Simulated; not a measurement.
GePd2: band-structure calculation

- system: GePd2 (3 atoms in the cell)
- method: DFT PBE, scalar-relativistic, plane waves, PAW, no spin polarisation

The structure was made by a generator, so it may or may not be a known phase. Figures and captions count atoms from 1; the log counts them from 0 in places.

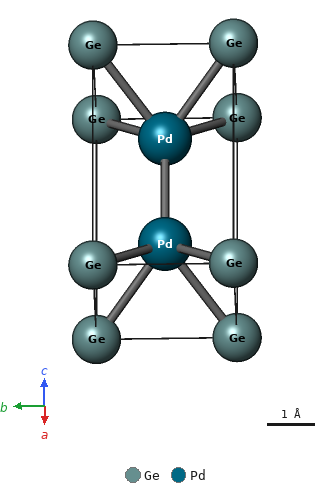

**Figure 1.** The structure (ball-and-stick view of the cell of the calculation, seen at an oblique angle). An atom can appear more than once, as a periodic image.

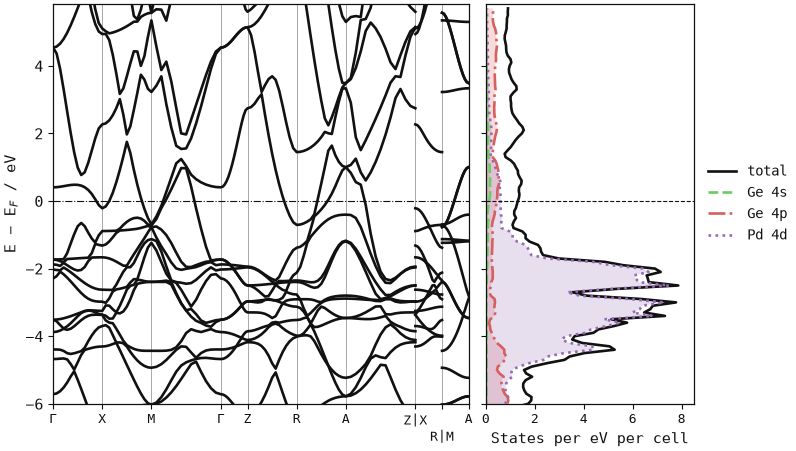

**Figure 2.** Band structure along Γ–X–M–Γ–Z–R–A–Z|X–R|M–A and density of states (projected on Löwdin-orthogonalised atomic shells), with energies from the Fermi level. Bands cross the Fermi level: a metal at this level of theory.

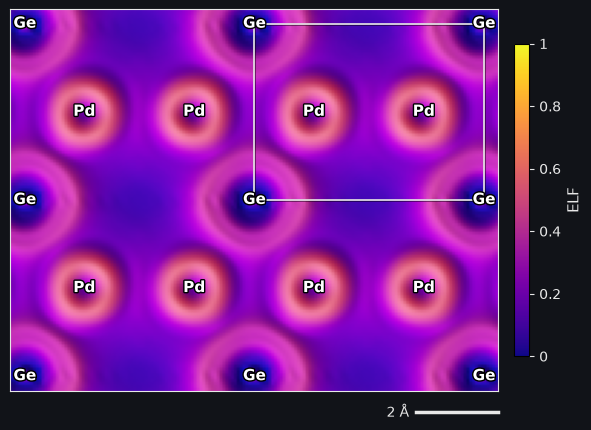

**Figure 3.** ELF on the (11̄0) plane of the conventional cell. Atoms in the plane: Ge and Pd. Ge–Pd (2.59 Å): the ELF is about 0.35 at the midpoint; no shared electron pair. Pd–Pd (2.67 Å): the ELF is about 0.25 at the midpoint (no shared electron pair). Pd–Pd (2.91 Å): the ELF is about 0.20 at the midpoint (no shared electron pair). The strong features right at Pd lie inside the PAW spheres (semicore, d or f shells) and say nothing about bonding. The fields are those of the smooth PAW valence density.

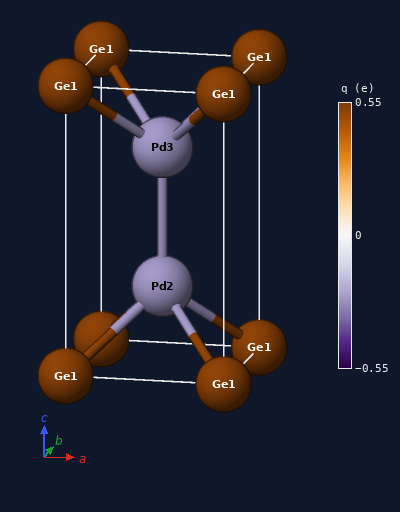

**Figure 4.** Bader charges, as the colour of each atom (ball-and-stick view of the cell of the calculation, seen slightly off an axis; atoms are numbered from 1 in the order of the input). By element: Ge +0.52 and Pd −0.26 e.

The input that produced these results follows, with the program's output.

## Input file
```yaml
crystal:
  lattice:
    - [3.02794067, 0.0, 0.0]
    - [0.0, 3.02794067, 0.0]
    - [0.0, 0.0, 5.5787037311]
  atoms:
    - { symbol: Ge, position: [0.0, 0.0, 0.0] }
    - { symbol: Pd, position: [0.5, 0.5, 0.2607123875] }
    - { symbol: Pd, position: [0.5, 0.5, 0.7392876125] }
basis:
  ecutwfc: 420
kpoints:
  mp_grid: { grid: [16, 16, 8] }
  band_path:
    path:
      - [[0.0, 0.0, 0.0], [0.0, 0.5, 0.0], [0.5, 0.5, 0.0], [0.0, 0.0, 0.0], [0.0, 0.0, 0.5], [0.0, 0.5, 0.5], [0.5, 0.5, 0.5], [0.0, 0.0, 0.5]]
      - [[0.0, 0.5, 0.0], [0.0, 0.5, 0.5]]
      - [[0.5, 0.5, 0.0], [0.5, 0.5, 0.5]]
    npoints: 14
hamiltonian:
  xc: pbe
scf:
  occupations: { method: gaussian, width: 0.1 }
  n_extra_bands: 7
output:
  forces: true
  stress: true
  eigenvalues: true
  populations: true
  dos: { projected: true, de: 0.02, nscf_kmesh: { grid: [20, 20, 10] } }
  bader: true
  write_density: true
  write_potential: true
  elf: true
  volumetric_format: npy
```

Launch command:
```bash
dft run input.yaml --threads 1 --pin off --max-ram 2560MiB --backend cpu --events-out ev --progress --plain --runs-dir out
```

## What the program printed
```
scf.n_extra_bands = 7 over 25 filled bands (N_el = 50.0): the run solves 32 bands
Engine: dft, x86_64-unknown-linux-gnu
Pseudopotentials: kind: paw
Pseudopotential: Ge, paw, valence charge 14, recommended cutoff 420 eV (normal), Ge.paw
Pseudopotential: Pd, paw, valence charge 18, recommended cutoff 420 eV (normal), Pd.paw
Functional definition: PBE
  parameter kappa = 0.804
  parameter beta = 0.06672455060314922
  exchange = pbe_x(kappa = kappa, mu = beta*pi^2/3)
  correlation = pbe_c(beta = beta)
Crystal: 3 atoms, lattice volume = 51.148 Å³
Basis set: ecut = 420 eV, 995 PW (Γ), exchange–correlation on 48×48×80 points (8 copies of the dense FFT grid, shifted against one another)
Bands: 32, of which v1, the nominal top of the filled ones, is band 25 counted from 1 (24 counted from 0)
Symmetry: 16 space group operations
Space group: P4/mmm (ITA 123), of the structure as read, at distance tolerance 3.7e-5 Å
k-points: 225 of 2048
Non-local potential: Ge, projectors of the file, l = 0: 2, l = 1: 2, l = 2: 3, l = 3: 1
Non-local potential: Pd, projectors of the file, l = 0: 2, l = 1: 2, l = 2: 2, l = 3: 1
PAW form: soft (Blöchl's): semilocal exchange-correlation on the pseudo side does not see the compensation charge
PAW one-centre angular grid: Ge, 590 points (default); XC on 64 Gauss nodes
PAW one-centre angular grid: Pd, 590 points (default); XC on 64 Gauss nodes
Initial density: superposition of atomic densities (neutral atoms: chi_scale 0, normalization atom), corrected by the library's trained network
Initial wavefunctions: pseudopotential atomic-orbital guess
Functional: x = pbe(κ = 0.804, μ = 0.2195149727645171), c = pbe(β = 0.06672455060314922)
SCF iter   1: F=—  HF=-18241.258618 eV  |F-HF|=—  |Δ(HF+E_count)|=         —  Δρ=3.77e-3  dr2=4.29e-3  ethr=1.77e-3  ⟨swp⟩=5.7  Hψ=29260  notcnv=0  defer=29
preconditioner: auto → LDOS  [metal: Δε(μ)=0.009 eV  Ē_g=16.086 eV  σ=0.100 eV  W_gap=0.05  n_scr=16 (ndim 8)  ℏωp=30.3 eV  f_vac=0.026  D(μ)=1.28/eV (n_scr^D=6)  β→1.0]
SCF iter   2: F=—  HF=-18241.260069 eV  |F-HF|=—  |Δ(HF+E_count)|=   1.45e-3  Δρ=1.70e-3  dr2=1.83e-3  ethr=8.59e-6  ⟨swp⟩=2.1  Hψ=12127  notcnv=0  defer=74
SCF iter   3: F=—  HF=-18241.259715 eV  |F-HF|=—  |Δ(HF+E_count)|=   3.54e-4  Δρ=6.74e-4  dr2=3.12e-4  ethr=3.65e-6  ⟨swp⟩=2.1  Hψ=10931  notcnv=0  defer=74
SCF iter   4: F=—  HF=-18241.259644 eV  |F-HF|=—  |Δ(HF+E_count)|=   7.07e-5  Δρ=1.94e-4  dr2=1.99e-5  ethr=6.25e-7  ⟨swp⟩=2.2  Hψ=10976  notcnv=0  defer=74
SCF iter   5: F=—  HF=-18241.259620 eV  |F-HF|=—  |Δ(HF+E_count)|=   2.43e-5  Δρ=3.63e-5  dr2=1.06e-6  ethr=3.99e-8  ⟨swp⟩=2.0  Hψ=9089  notcnv=0  defer=74
SCF iter   6: F=-18241.259620 eV  HF=-18241.259620 eV  |F-HF|=1.17e-8  |Δ(HF+E_count)|=   9.46e-8  Δρ=6.97e-6  dr2=1.92e-8  ethr=2.00e-10  ⟨swp⟩=10.7  Hψ=50299  notcnv=0
SCF 1 converged in 6 iterations: F = -18241.259620 eV  dr2 = 1.92e-8
  greatest PAW one-centre occupation: 0.999 electrons in one spin orbital (limit 2), on the Pd atom at site 2 (counted from 0), in its partial waves of l = 0
NSCF: frozen V_eff on 129 k-points
NSCF: frozen V_eff on 396 k-points
SCF converged after 6 iterations
Free energy (F): -18241.259620 eV
Harris-Foulkes:  -18241.259620 eV  (|F-HF|=1.17e-8)
Internal energy: -18241.253262 eV  (E = F + TS)
E sigma→0 (E₀):  -18241.256441 eV
Entropy (-TS):   -0.006358 eV (-2.119 meV/atom)
Fermi energy:    15.526522 eV
--- Per-component energies (eV) ---
  E_band       = -505.714824
  E_kinetic    = 1140.782164
  E_local      = -6586.156480  (includes V_loc(G=0)·N_el)
  E_nonlocal   = 854.051331
  E_hartree    = 2774.105582
  E_xc         = -412.960027
  E_vxc        = -487.975944  (∫ρ·V_xc dr)
  E_paw        = -9522.252126  (= ΣΔE_a)
  E_vpaw       = -974.634093  (= ΣTr[D̂ρ^β])
  E_aug_tail   = 0.000672  (compensation charges beyond the density's cutoff)
  E_ewald      = -6488.824377
  E_smearing   = -0.006358  (= −TS)
  E_closure    = 0.000000  (closes the sum)
  Σ components = -18241.259620   (vs F -18241.259620, Δ=0.00e0)
--- Forces (eV/Å), atoms counted from 1 ---
  atom   1  Ge     0.00000000    -0.00000000     0.00000000
  atom   2  Pd    -0.00000000     0.00000000    -0.00034728
  atom   3  Pd     0.00000000     0.00000000     0.00034728
  max |Σ_I F_I| component: 5.42e-20 eV/Å
--- Stress (GPa, compression-positive) ---
        0.005520      -0.000000       0.000000
       -0.000000       0.005520       0.000000
        0.000000       0.000000      -0.003423
  P = ⅓ Tr σ = 0.0025 GPa (0.025 kbar)
--- Band table (eV; the first three rows and the last of 225) ---
  k-point 0: bands = ["-69.0915", "-69.0734", "-34.9655", "-34.7915", "-34.7915", "-34.7727", "-34.7727", "-34.7529", "-9.5973", "-9.5176", "-9.5007", "-9.4900", "-9.4900", "3.5947", "9.8096", "10.8491", "11.1334", "11.6487", "12.0154", "12.0154", "13.2348", "13.5010", "13.6501", "13.7954", "13.7954", "15.9317", "20.0672", "20.0672", "24.7058", "25.3034", "25.7488", "28.8359"]
  k-point 1: bands = ["-69.0910", "-69.0740", "-34.9587", "-34.7909", "-34.7909", "-34.7733", "-34.7733", "-34.7599", "-9.5973", "-9.5176", "-9.5007", "-9.4900", "-9.4900", "3.6127", "9.7064", "10.9288", "11.1513", "11.6279", "12.0643", "12.0643", "13.1342", "13.5064", "13.6445", "13.7112", "13.7112", "16.1808", "20.1523", "20.1523", "24.6258", "24.7278", "25.7398", "28.4179"]
  k-point 2: bands = ["-69.0896", "-69.0754", "-34.9398", "-34.7892", "-34.7892", "-34.7791", "-34.7750", "-34.7750", "-9.5973", "-9.5176", "-9.5006", "-9.4900", "-9.4900", "3.6570", "9.4795", "11.1445", "11.2027", "11.5695", "12.2048", "12.2048", "12.8571", "13.4887", "13.4887", "13.5218", "13.6286", "16.8538", "20.3614", "20.3614", "23.2211", "24.7815", "25.7886", "27.7157"]
  k-point 224: bands = ["-69.0774", "-69.0685", "-34.8858", "-34.8557", "-34.8557", "-34.8480", "-34.8480", "-34.8053", "-9.5764", "-9.5177", "-9.5177", "-9.4640", "-9.4499", "7.7059", "9.7473", "9.7473", "10.2940", "12.0641", "12.0641", "12.6395", "12.7287", "14.3333", "14.3537", "15.1232", "16.5279", "16.5279", "18.8625", "19.0155", "19.0155", "20.8264", "21.3709", "25.0683"]
--- Löwdin populations: 3 sites ---
  site symbol       q [e]
     0     Ge     14.7534
     1     Pd     17.3367
     2     Pd     17.3367
  spilling = 0.011463 (of n_electrons = 50.000000)
--- Bader charges: 3 sites ---
  site symbol  charge [e]  shift [e]
     0     Ge      0.5228     0.0018
     1     Pd     -0.2614     0.0009
     2     Pd     -0.2614     0.0009
  estimated error of the sums over rays = 1.7e-4 e
```

## File populations.tsv
```
# site	symbol	l	j	q
# orbitals = lowdin
# n_electrons = 50.000000
# spilling = 0.011463
0	Ge	0_4S	-	1.577360
0	Ge	1_4P	-	3.176645
0	Ge	2_3D	-	9.999348
1	Pd	0_4S	-	1.993464
1	Pd	1_4P	-	5.993075
1	Pd	2_4D	-	9.350203
2	Pd	0_4S	-	1.993464
2	Pd	1_4P	-	5.993075
2	Pd	2_4D	-	9.350203
```

## Summary

```json
{"quantity": "outcome", "value": "converged"}
{"quantity": "space group (tolerance 0.01 Å)", "value": "P4/mmm (123)"}
{"quantity": "electrons treated", "value": "50"}
{"quantity": "free energy", "value": "−18241.2596 eV"}
{"quantity": "Fermi energy", "value": "15.527 eV"}
{"quantity": "gap on the k-point mesh", "value": "none (metallic)"}
{"quantity": "pressure", "value": "0.00 GPa"}
{"quantity": "largest force (length of the vector)", "value": "under 0.001 eV/Å"}
{"quantity": "hardware", "value": "1 thread of Intel Xeon @ 2.50GHz (Skylake/Cascade Lake), 189 GiB of memory available, shared host"}
{"quantity": "wall time", "value": "2 min"}
{"quantity": "peak memory", "value": "0.67 GiB"}
```
